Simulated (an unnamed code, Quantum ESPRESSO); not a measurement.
# Screening and band shifts of honeycomb InAs, 3 layers, AB stacking, part 3 of 6

Aim: how honeycomb InAs, 3 layers, AB stacking screens a field along its normal, and what the field does to its bands.

Quantum ESPRESSO 7.5; plane-wave DFT, LDA, GBRV ultrasoft pseudopotentials; geometry and cross-check by the unnamed code with PAW datasets.

So far. Step 3 (Self-consistent run: no field): The run needed 20 iterations to bring the estimated error under 1e-09 Ry; the largest force on any atom, held or free, is 0.24 eV/Å. Step 4 (Potential by pp.x): The vacuum is flat to 0.2 meV/Å, so its level is well defined. Inside the slab the curve depends on the local part of the pseudopotentials; only the vacuum level has a meaning of its own.

**5. Bands along a path: no field**

The density is frozen and the levels are solved along a path.

f0.bands.in

```
&control
  prefix = 'f0.bands'
  outdir = './out'
  pseudo_dir = './pseudo'
  calculation = 'bands'
  tefield = .true.
  dipfield = .true.
/
&system
  ibrav = 0
  nat = 6
  ntyp = 2
  ecutwfc = 40
  ecutrho = 200
  occupations = 'smearing'
  smearing = 'fd'
  degauss = 0.004
  edir = 3
  emaxpos = 0.97
  eopreg = 0.04
  eamp = 0.0
  nbnd = 33
/
&electrons
  conv_thr = 1e-07
  mixing_beta = 0.4
  electron_maxstep = 120
  mixing_mode = 'local-TF'
/
ATOMIC_SPECIES
  As  74.9216  as_lda_v1.uspp.F.UPF
  In  114.8180  in_lda_v1.4.uspp.F.UPF
CELL_PARAMETERS angstrom
  4.34089603705424 0.00000000000000 -0.00000000000000
  -2.17044801852712 3.75932624327617 -0.00000000000000
  -0.00000000000000 -0.00000000000000 25.58000000000000
ATOMIC_POSITIONS crystal
  As  0.666666666667 0.333333333333 0.349085818733
  In  0.333333333333 0.666666666667 0.378709512773
  As  -0.000000000000 -0.000000000000 0.481706415584
  In  0.666666666667 0.333333333333 0.514302167437
  As  0.666666666667 0.333333333333 0.624919224277
  In  0.333333333333 0.666666666667 0.651276861196
K_POINTS crystal_b
4
  0.0000000000 0.0000000000 0.0000000000 14
  0.5000000000 0.0000000000 0.0000000000 14
  0.3333333333 0.3333333333 0.0000000000 14
  0.0000000000 0.0000000000 0.0000000000 1
```

Started as:

```bash
$ cp -r out/f0.save out/f0.bands.save
$ cp out/f0.xml out/f0.bands.xml
$ OMP_NUM_THREADS=1 mpirun -n 4 pw.x -nk 4 -in f0.bands.in > f0.bands.out
```

What it wrote:

```text
[banner, memory and clock lines left out]
Program PWSCF v.7.5 starts

          URL

     Presently no symmetry can be used with electric field

     Atomic positions and unit cell read from directory:
     ./out/f0.bands.save/

     G-vector sticks info

     bravais-lattice index     =            0
     lattice parameter (alat)  =       8.2031  a.u.
     unit-cell volume          =    2816.9980 (a.u.)^3
     number of atoms/cell      =            6
     number of atomic types    =            2
     number of electrons       =        54.00
     number of Kohn-Sham states=           33
     kinetic-energy cutoff     =      40.0000  Ry
     charge density cutoff     =     200.0000  Ry
     Exchange-correlation=  SLA  PZ   NOGX NOGC
                           (   1   1   0   0   0   0   0)

     celldm(1)=   8.203105  celldm(2)=   0.000000  celldm(3)=   0.000000
     celldm(4)=   0.000000  celldm(5)=   0.000000  celldm(6)=   0.000000

     crystal axes: (cart. coord. in units of alat)
               a(1) = (   1.000000   0.000000  -0.000000 )
               a(2) = (  -0.500000   0.866025  -0.000000 )
               a(3) = (  -0.000000  -0.000000   5.892793 )

     reciprocal axes: (cart. coord. in units 2 pi/alat)
               b(1) = (  1.000000  0.577350  0.000000 )
               b(2) = (  0.000000  1.154701  0.000000 )
               b(3) = (  0.000000  0.000000  0.169699 )

     PseudoPot. # 1 for As read from file:
     ./pseudo/as_lda_v1.uspp.F.UPF
     Pseudo is Ultrasoft + core correction, Zval =  5.0
     Generated by new atomic code, or converted to UPF format
     Using radial grid of  875 points,  6 beta functions with:
                l(1) =   0
                l(2) =   0
                l(3) =   1
                l(4) =   1
                l(5) =   2
                l(6) =   2
     Q(r) pseudized with  8 coefficients,  rinner =    1.300   1.300   1.300
                                                       1.300   1.300

     PseudoPot. # 2 for In read from file:
     ./pseudo/in_lda_v1.4.uspp.F.UPF
     Pseudo is Ultrasoft + core correction, Zval = 13.0
     Generated by new atomic code, or converted to UPF format
     Using radial grid of  889 points,  6 beta functions with:
                l(1) =   0
                l(2) =   0
                l(3) =   1
                l(4) =   1
                l(5) =   2
                l(6) =   2
     Q(r) pseudized with  6 coefficients,  rinner =    1.400   1.400   1.400
                                                       1.400   1.400

     atomic species   valence    mass     pseudopotential
     As                5.00    74.92160     As( 1.00)
     In               13.00   114.81800     In( 1.00)

     No symmetry found

   Cartesian axes

     site n.     atom                  positions (alat units)
         1        As     tau(   1) = (   0.5000000   0.2886751   2.0570903  )
         2        In     tau(   2) = (  -0.0000000   0.5773503   2.2316566  )
         3        As     tau(   3) = (   0.0000000  -0.0000000   2.8385960  )
         4        In     tau(   4) = (   0.5000000   0.2886751   3.0306760  )
         5        As     tau(   5) = (   0.5000000   0.2886751   3.6825194  )
         6        In     tau(   6) = (  -0.0000000   0.5773503   3.8378395  )

     number of k points=    43  Fermi-Dirac smearing, width (Ry)=  0.0040
                       cart. coord. in units 2pi/alat
        k(    1) = (   0.0000000   0.0000000   0.0000000), wk =   0.0465116
        k(    2) = (   0.0357143   0.0206197   0.0000000), wk =   0.0465116
        k(    3) = (   0.0714286   0.0412393   0.0000000), wk =   0.0465116
        k(    4) = (   0.1071429   0.0618590   0.0000000), wk =   0.0465116
        k(    5) = (   0.1428571   0.0824786   0.0000000), wk =   0.0465116
        k(    6) = (   0.1785714   0.1030983   0.0000000), wk =   0.0465116
        k(    7) = (   0.2142857   0.1237179   0.0000000), wk =   0.0465116
        k(    8) = (   0.2500000   0.1443376   0.0000000), wk =   0.0465116
        k(    9) = (   0.2857143   0.1649572   0.0000000), wk =   0.0465116
        k(   10) = (   0.3214286   0.1855769   0.0000000), wk =   0.0465116
        k(   11) = (   0.3571429   0.2061965   0.0000000), wk =   0.0465116
        k(   12) = (   0.3928571   0.2268162   0.0000000), wk =   0.0465116
        k(   13) = (   0.4285714   0.2474358   0.0000000), wk =   0.0465116
        k(   14) = (   0.4642857   0.2680555   0.0000000), wk =   0.0465116
        k(   15) = (   0.5000000   0.2886751   0.0000000), wk =   0.0465116
        k(   16) = (   0.4880952   0.3092948   0.0000000), wk =   0.0465116
        k(   17) = (   0.4761905   0.3299144   0.0000000), wk =   0.0465116
        k(   18) = (   0.4642857   0.3505341   0.0000000), wk =   0.0465116
        k(   19) = (   0.4523810   0.3711537   0.0000000), wk =   0.0465116
        k(   20) = (   0.4404762   0.3917734   0.0000000), wk =   0.0465116
        k(   21) = (   0.4285714   0.4123930   0.0000000), wk =   0.0465116
        k(   22) = (   0.4166667   0.4330127   0.0000000), wk =   0.0465116
        k(   23) = (   0.4047619   0.4536324   0.0000000), wk =   0.0465116
        k(   24) = (   0.3928571   0.4742520   0.0000000), wk =   0.0465116
        k(   25) = (   0.3809524   0.4948717   0.0000000), wk =   0.0465116
        k(   26) = (   0.3690476   0.5154913   0.0000000), wk =   0.0465116
        k(   27) = (   0.3571429   0.5361110   0.0000000), wk =   0.0465116
        k(   28) = (   0.3452381   0.5567306   0.0000000), wk =   0.0465116
        k(   29) = (   0.3333333   0.5773503   0.0000000), wk =   0.0465116
        k(   30) = (   0.3095238   0.5361110   0.0000000), wk =   0.0465116
        k(   31) = (   0.2857143   0.4948717   0.0000000), wk =   0.0465116
        k(   32) = (   0.2619048   0.4536324   0.0000000), wk =   0.0465116
        k(   33) = (   0.2380952   0.4123930   0.0000000), wk =   0.0465116
        k(   34) = (   0.2142857   0.3711537   0.0000000), wk =   0.0465116
        k(   35) = (   0.1904762   0.3299144   0.0000000), wk =   0.0465116
        k(   36) = (   0.1666667   0.2886751   0.0000000), wk =   0.0465116
        k(   37) = (   0.1428571   0.2474358   0.0000000), wk =   0.0465116
        k(   38) = (   0.1190476   0.2061965   0.0000000), wk =   0.0465116
        k(   39) = (   0.0952381   0.1649572   0.0000000), wk =   0.0465116
        k(   40) = (   0.0714286   0.1237179   0.0000000), wk =   0.0465116
        k(   41) = (   0.0476190   0.0824786   0.0000000), wk =   0.0465116
        k(   42) = (   0.0238095   0.0412393   0.0000000), wk =   0.0465116
        k(   43) = (   0.0000000   0.0000000   0.0000000), wk =   0.0465116

[...]
-9.9931  -9.6374  -6.6730  -5.8858  -5.3577  -3.7282  -2.9805  -2.5929
    -2.3015  -1.1033  -0.6073   0.1384   1.1092   1.9879   2.6061   3.4058
     3.5914

          k = 0.4048 0.4536 0.0000 ( 12052 PWs)   bands (ev):

   -15.5019 -15.3535 -15.3473 -15.2894 -15.2555 -14.5455 -14.4472 -14.4160
   -14.3557 -14.3253 -14.3173 -14.1936 -14.1914 -14.1271 -14.0891 -11.0517
    -9.9712  -9.6206  -6.6732  -5.8681  -5.3801  -3.8578  -3.0508  -2.5961
    -2.4679  -1.0453  -0.5760   0.1249   1.1696   2.1833   2.6683   3.5803
     3.7348

          k = 0.3929 0.4743 0.0000 ( 12052 PWs)   bands (ev):

   -15.5011 -15.3534 -15.3477 -15.2888 -15.2567 -14.5446 -14.4473 -14.4167
   -14.3546 -14.3267 -14.3165 -14.1936 -14.1918 -14.1264 -14.0903 -11.0319
    -9.9491  -9.6041  -6.6753  -5.8512  -5.4059  -3.9737  -3.1153  -2.6236
    -2.5817  -0.9917  -0.5461   0.1006   1.2139   2.2799   2.8225   3.6191
     3.9204

          k = 0.3810 0.4949 0.0000 ( 12046 PWs)   bands (ev):

   -15.5004 -15.3531 -15.3480 -15.2883 -15.2577 -14.5439 -14.4474 -14.4172
   -14.3534 -14.3280 -14.3158 -14.1936 -14.1920 -14.1258 -14.0913 -11.0130
    -9.9280  -9.5885  -6.6796  -5.8363  -5.4333  -4.0722  -3.1660  -2.7577
    -2.5651  -0.9431  -0.5195   0.0697   1.2425   2.3032   3.0263   3.5955
     4.1431

          k = 0.3690 0.5155 0.0000 ( 12028 PWs)   bands (ev):

   -15.4999 -15.3529 -15.3483 -15.2879 -15.2585 -14.5434 -14.4474 -14.4176
   -14.3524 -14.3290 -14.3153 -14.1938 -14.1920 -14.1253 -14.0922 -10.9963
    -9.9092  -9.5750  -6.6855  -5.8248  -5.4598  -4.1505  -3.2002  -2.8713
    -2.5456  -0.9011  -0.4980   0.0376   1.2574   2.3022   3.1833   3.6188
     4.3681

          k = 0.3571 0.5361 0.0000 ( 12052 PWs)   bands (ev):

   -15.4997 -15.3526 -15.3486 -15.2875 -15.2592 -14.5431 -14.4474 -14.4179
   -14.3517 -14.3299 -14.3151 -14.1939 -14.1921 -14.1250 -14.0929 -10.9829
    -9.8940  -9.5643  -6.6920  -5.8174  -5.4822  -4.2068  -3.2192  -2.9586
    -2.5282  -0.8680  -0.4833   0.0101   1.2622   2.2964   3.2396   3.7199
     4.5787

          k = 0.3452 0.5567 0.0000 ( 12060 PWs)   bands (ev):

   -15.4995 -15.3524 -15.3489 -15.2873 -15.2596 -14.5430 -14.4475 -14.4181
   -14.3512 -14.3305 -14.3149 -14.1939 -14.1921 -14.1247 -14.0932 -10.9739
    -9.8839  -9.5573  -6.6975  -5.8143  -5.4972  -4.2405  -3.2272  -3.0141
    -2.5158  -0.8465  -0.4757  -0.0079   1.2614   2.2918   3.2444   3.8194
     4.7491

          k = 0.3333 0.5774 0.0000 ( 12072 PWs)   bands (ev):

   -15.4995 -15.3522 -15.3490 -15.2873 -15.2598 -14.5429 -14.4474 -14.4182
   -14.3510 -14.3307 -14.3149 -14.1939 -14.1922 -14.1247 -14.0934 -10.9707
    -9.8802  -9.5549  -6.6998  -5.8139  -5.5025  -4.2515  -3.2293  -3.0329
    -2.5112  -0.8390  -0.4737  -0.0140   1.2600   2.2901   3.2424   3.8552
     4.8025

          k = 0.3095 0.5361 0.0000 ( 12056 PWs)   bands (ev):

   -15.4995 -15.3528 -15.3486 -15.2875 -15.2593 -14.5430 -14.4475 -14.4179
   -14.3516 -14.3301 -14.3149 -14.1942 -14.1919 -14.1249 -14.0930 -10.9856
    -9.8972  -9.5659  -6.6858  -5.8073  -5.4802  -4.2101  -3.2116  -2.9716
    -2.5330  -0.8681  -0.4764   0.0065   1.2747   2.2966   3.2517   3.7574
     4.6126

          k = 0.2857 0.4949 0.0000 ( 12042 PWs)   bands (ev):

   -15.4992 -15.3544 -15.3476 -15.2881 -15.2586 -14.5428 -14.4478 -14.4175
   -14.3528 -14.3291 -14.3146 -14.1952 -14.1912 -14.1255 -14.0923 -11.0336
    -9.9516  -9.6012  -6.6323  -5.7666  -5.4115  -4.0956  -3.1332  -2.8336
    -2.5962  -0.9491  -0.4717   0.0535   1.3347   2.3152   3.2339   3.5994
     4.3650

          k = 0.2619 0.4536 0.0000 ( 12024 PWs)   bands (ev):

   -15.4980 -15.3565 -15.3468 -15.2887 -15.2580 -14.5419 -14.4484 -14.4168
   -14.3541 -14.3283 -14.3135 -14.1968 -14.1903 -14.1262 -14.0918 -11.1158
   -10.0437  -9.6626  -6.5270  -5.6710  -5.2915  -3.9230  -2.9855  -2.7630
    -2.5834  -1.0757  -0.4417   0.1067   1.4453   2.3464   3.0920   3.5029
     4.1795

          k = 0.2381 0.4124 0.0000 ( 12006 PWs)   bands (ev):

   -15.4957 -15.3589 -15.3464 -15.2891 -15.2583 -14.5402 -14.4492 -14.4163
   -14.3551 -14.3283 -14.3114 -14.1988 -14.1896 -14.1267 -14.0922 -11.2277
   -10.1668  -9.7489  -6.3649  -5.5151  -5.1166  -3.7068  -2.8791  -2.7745
    -2.3758  -1.2333  -0.3903   0.1569   1.5945   2.3907   2.8669   3.3856
     4.0756

          k = 0.2143 0.3712 0.0000 ( 12020 PWs)   bands (ev):

   -15.4922 -15.3615 -15.3467 -15.2891 -15.2598 -14.5376 -14.4501 -14.4161
   -14.3556 -14.3294 -14.3082 -14.2009 -14.1894 -14.1268 -14.0938 -11.3609
   -10.3108  -9.8559  -6.1493  -5.3048  -4.8892  -3.4613  -2.9963  -2.5224
    -2.1398  -1.3915  -0.3477   0.2127   1.7601   2.4393   2.6260   3.2081
     3.9173

          k = 0.1905 0.3299 0.0000 ( 12022 PWs)   bands (ev):

   -15.4875 -15.3641 -15.3479 -15.2887 -15.2623 -14.5345 -14.4504 -14.4164
   -14.3556 -14.3314 -14.3040 -14.2030 -14.1897 -14.1265 -14.0965 -11.5053
   -10.4647  -9.9765  -5.8919  -5.0538  -4.6182  -3.2140  -3.0575  -2.2392
    -1.9366  -1.4904  -0.3449   0.2889   1.9095   2.3816   2.4823   3.0162
     3.7104

          k = 0.1667 0.2887 0.0000 ( 12020 PWs)   bands (ev):

   -15.4820 -15.3664 -15.3499 -15.2878 -15.2655 -14.5312 -14.4500 -14.4174
   -14.3550 -14.3341 -14.2991 -14.2048 -14.1907 -14.1257 -14.1000 -11.6516
   -10.6188 -10.1026  -5.6155  -4.7807  -4.3165  -3.1125  -2.8872  -1.9728
    -1.8496  -1.4066  -0.3857   0.3806   1.9756   2.1792   2.4781   2.8523
     3.5107

          k = 0.1429 0.2474 0.0000 ( 12016 PWs)   bands (ev):

   -15.4762 -15.3682 -15.3528 -15.2866 -15.2690 -14.5286 -14.4484 -14.4189
   -14.3540 -14.3372 -14.2940 -14.2061 -14.1922 -14.1245 -14.1040 -11.7917
   -10.7650 -10.2265  -5.3591  -4.4992  -3.9965  -2.9993  -2.6223  -1.9526
    -1.6048  -1.1890  -0.4528   0.4633   1.8333   2.0865   2.3976   2.7775
     3.3093

          k = 0.1190 0.2062 0.0000 ( 12033 PWs)   bands (ev):

   -15.4708 -15.3695 -15.3562 -15.2852 -15.2723 -14.5270 -14.4455 -14.4211
   -14.3528 -14.3402 -14.2895 -14.2067 -14.1943 -14.1232 -14.1080 -11.9192
   -10.8972 -10.3413  -5.1716  -4.2025  -3.6684  -2.7835  -2.3680  -1.9386
    -1.3196  -0.9548  -0.5258   0.5051   1.5996   1.9775   2.2252   2.8002
     3.1526

          k = 0.0952 0.1650 0.0000 ( 12045 PWs)   bands (ev):

   -15.4662 -15.3700 -15.3599 -15.2838 -15.2753 -14.5265 -14.4416 -14.4235
   -14.3514 -14.3429 -14.2860 -14.2063 -14.1966 -14.1217 -14.1115 -12.0292
   -11.0106 -10.4418  -5.0733  -3.8914  -3.3437  -2.5084  -2.1418  -1.7988
    -1.0688  -0.7472  -0.5818   0.4661   1.3590   1.7935   1.9925   2.8499
     3.1151

          k = 0.0714 0.1237 0.0000 ( 12067 PWs)   bands (ev):

   -15.4630 -15.3699 -15.3634 -15.2825 -15.2776 -14.5269 -14.4373 -14.4259
   -14.3500 -14.3451 -14.2838 -14.2053 -14.1989 -14.1203 -14.1145 -12.1182
   -11.1019 -10.5238  -5.0395  -3.6235  -3.0145  -2.2203  -1.9560  -1.4984
    -0.8758  -0.6567  -0.5289   0.3081   1.1291   1.5385   1.7300   2.9212
     3.2090

          k = 0.0476 0.0825 0.0000 ( 12055 PWs)   bands (ev):

   -15.4609 -15.3693 -15.3661 -15.2814 -15.2792 -14.5277 -14.4334 -14.4280
   -14.3489 -14.3467 -14.2826 -14.2039 -14.2007 -14.1192 -14.1165 -12.1834
   -11.1687 -10.5843  -5.0363  -3.4630  -2.6563  -1.9461  -1.8194  -1.0914
    -0.7570  -0.6256  -0.4083   0.0446   0.8951   1.1812   1.5421   3.0462
     3.3346

          k = 0.0238 0.0412 0.0000 ( 12065 PWs)   bands (ev):

   -15.4600 -15.3687 -15.3678 -15.2807 -15.2801 -14.5285 -14.4308 -14.4293
   -14.3482 -14.3476 -14.2821 -14.2028 -14.2020 -14.1185 -14.1178 -12.2232
   -11.2094 -10.6214  -5.0417  -3.3940  -2.3182  -1.7572  -1.7363  -0.7285
    -0.6608  -0.5114  -0.3380  -0.2394   0.6487   0.8013   1.4530   3.1909
     3.3160

          k = 0.0000 0.0000 0.0000 ( 12055 PWs)   bands (ev):

   -15.4597 -15.3684 -15.3684 -15.2804 -15.2804 -14.5288 -14.4298 -14.4298
   -14.3479 -14.3479 -14.2821 -14.2024 -14.2024 -14.1182 -14.1182 -12.2365
   -11.2230 -10.6339  -5.0446  -3.3760  -2.1568  -1.7082  -1.7082  -0.6113
    -0.6113  -0.4052  -0.3170  -0.3170   0.4522   0.6542   1.4279   3.2699
     3.2699

     XML data file, pseudopotentials, collected wavefunctions

[key lines of the parts left out:]
Dipole field          0.0016 Ry au,
```

This step gave:

```
valence top, on the run's zero       : -0.3170 eV
conduction bottom, on the run's zero : -0.3170 eV
gap by band count                    : 9.77e-8 eV
```

Band numbers count within the set of bands kept for display. Electronic bands along the path, in eV, zero at the Fermi level; # counts the bands kept:

```csv
point,#6,#7,#8,#9,#10,#11,#12,#13
Γ,-0.36,-0.36,-0.15,-0.06,-0.06,0.70,0.91,1.68
M,-1.72,-1.37,-1.07,-0.52,0.20,0.89,1.16,2.31
K,-2.78,-2.26,-0.59,-0.22,0.24,1.51,2.54,3.49
Γ,-0.36,-0.36,-0.15,-0.06,-0.06,0.70,0.91,1.68
```

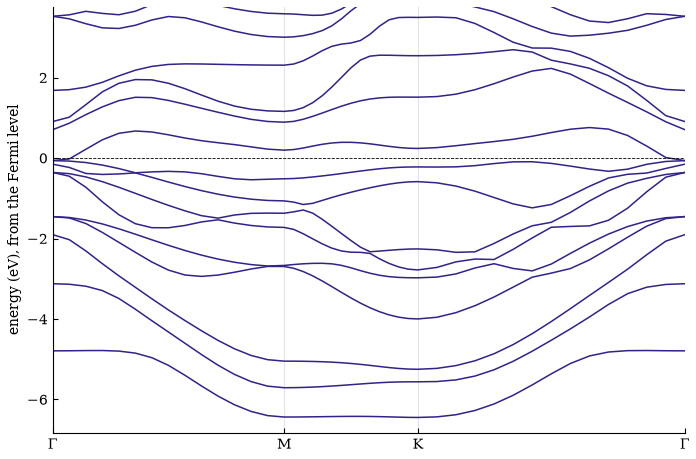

Electronic bands along the path.

By band count these two levels touch or overlap: there is no gap, and they are no band edges.

(Part 3 of 6 ends here.)

[Logs are printed without paths, hosts, clocks, repeated set-up lines and the standing remarks that a program may print on its own settings, such as how far it seeks lower states.]

[Hosts, paths, dates, database ids (printed as entryN), source tags and the programs' standing remarks are cut or masked in the printed files.]

[Maps of the electrostatic potential energy from the unnamed code leave out the sawtooth potential of an applied field or a dipole correction, so their vacuum need not be flat; planar profiles and work functions include it.]
